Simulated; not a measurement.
## WO2 monolayer (1T): optical mode 6 A1g to Ag against strain, fitted and tested on a withheld row

System: WO2 monolayer (1T), 1 W and 2 O in the cell. From the study “WO2 monolayer (1T) under uniaxial strain along a, the zigzag direction, with the width clamped”.

Method: DFT LDA, scalar-relativistic, plane waves, PAW; PAW set soft_1. Settings shared by all rows: cutoff 420 eV. The width is clamped, so the contraction across the strain that a free sheet shows is left out. These are harmonic frequencies at zero temperature: anharmonic shifts, linewidths and thermal expansion are left out. Spin-orbit coupling is left out, which can matter for the heavy elements here. The starting cell was built on a prototype and not taken from a measurement. The PAW files were made for PBE; the program adapts parts of them to the functional of the run, but their partial waves stay those of PBE, an approximation that was not tested in this session. Only the zone centre was solved, so an instability at another wavevector cannot show here.

Optical modes are counted from below at rest and tracked from member to member by their patterns, and modes that stay within 0.3 cm⁻¹ of each other stand once; the cell is clamped and the atoms are relaxed; all runs use 18×18×1 k points and Methfessel-Paxton smearing of 0.2 eV.

Computed values, one withheld:

```
strain (%)  optical mode 6 A1g to Ag (cm⁻¹)
        -3                           633.84
        -2                           632.50
        -1                           630.83
         0                           627.12
         1                           623.99
         2                           620.25
         3                           615.49
         4                           610.44
         5                                ?
```

Q: Choose a law, fit it, and give the withheld optical mode 6 A1g to Ag (strain = 5 %).

**Law.** A mode that keeps its pattern shifts smoothly with strain, linearly at first; a cubic holds the slope and its change. In symbols, ω = c0 + c1 x + c2 x² + c3 x³, x in %, with optical mode 6 A1g to Ag in cm⁻¹.

**Fit.** Least squares on 8 rows gives c0 = 627.563, c1 = -3.1759, c2 = -0.32042 and c3 = 0.011869.

```
strain (%)  computed      fit  computed − fit
        -3    633.84  633.886          -0.046
        -2    632.50  632.538          -0.038
        -1    630.83  630.407           0.423
         0    627.12  627.563          -0.443
         1    623.99  624.079          -0.089
         2    620.25  620.024           0.226
         3    615.49  615.472           0.018
         4    610.44  610.492          -0.052
```

At zero strain the mode shifts by -3.18 cm⁻¹, or -0.506 %, for each percent of strain.

**Prediction.** At strain = 5 % the law predicts 605.157 cm⁻¹. The computed value is 604.88 cm⁻¹, 0.277 below the prediction (under 0.1 % of it). The row lies beyond the fitted rows, so this is an extrapolation. The miss is about equal to the rms residual of the fit, 0.235.

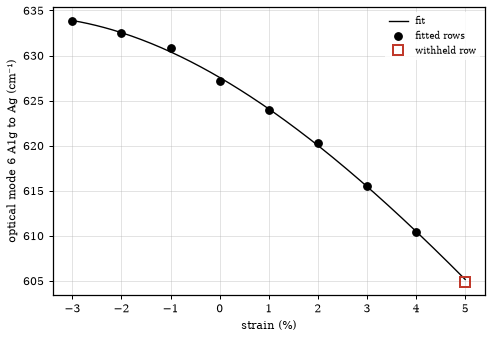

The rows, the fitted law and the withheld row.

Measured cost of this study's runs, whether or not they are used above (LDA, WO2, 3 atoms, cutoff 420 eV), all on 4 threads of AMD EPYC 9R45 (Zen 5), shared host:

| run | k-mesh | runs | wall time |
| --- | --- | --- | --- |
| cell relaxation | 9×9×1 | 1 | 2.3 s |
| cell relaxation | 18×18×1 | 2 | 2.7 to 3.5 s each |
| DFPT phonons | 18×18×1 | 9 | 20 to 27 s each |
| relaxation of atoms | 18×18×1 | 8 | 7.2 to 7.5 s each |

[Logs are printed without paths, hosts, clocks, repeated set-up lines and the standing remarks that a program may print on its own settings, such as how far it seeks lower states.]

[Hosts, paths, dates, database ids (printed as entryN), source tags and the programs' standing remarks are cut or masked in the printed files.]
